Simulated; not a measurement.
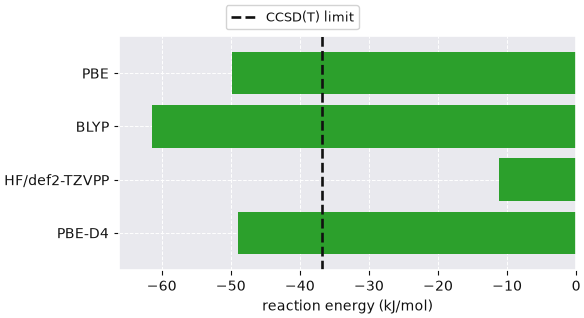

Electronic reaction energy of CH₅FOSi (C[SiH](O)F) + H ([H]) [doublet] → CH₄FOSi (C[Si](O)F) [doublet] + H₂ ([H][H]) (SMILES in brackets) at several levels (functionals in def2-TZVPP unless a basis is named), isolated molecules at PBE0-D4 triple-zeta geometries, minima by their frequencies, no zero-point or thermal terms. The line is frozen-core CCSD(T) at the basis limit (MP2 extrapolated from triple and quadruple zeta, plus CCSD(T) less MP2 in a smaller set). No dispersion term is added to PBE and BLYP.

What range do the values span, the line included?

Answer. From −61.3 kJ/mol (BLYP) to −11.1 kJ/mol (HF/def2-TZVPP).

What do zero-point energy and temperature add?

Answer. Zero-point change 2.0 kJ/mol; at 298.15 K and 1 bar the CCSD(T) limit plus thermal terms gives an enthalpy of reaction of −32.5 and a free energy of −38.8 kJ/mol (harmonic PBE0-D4 modes, ideal gas).
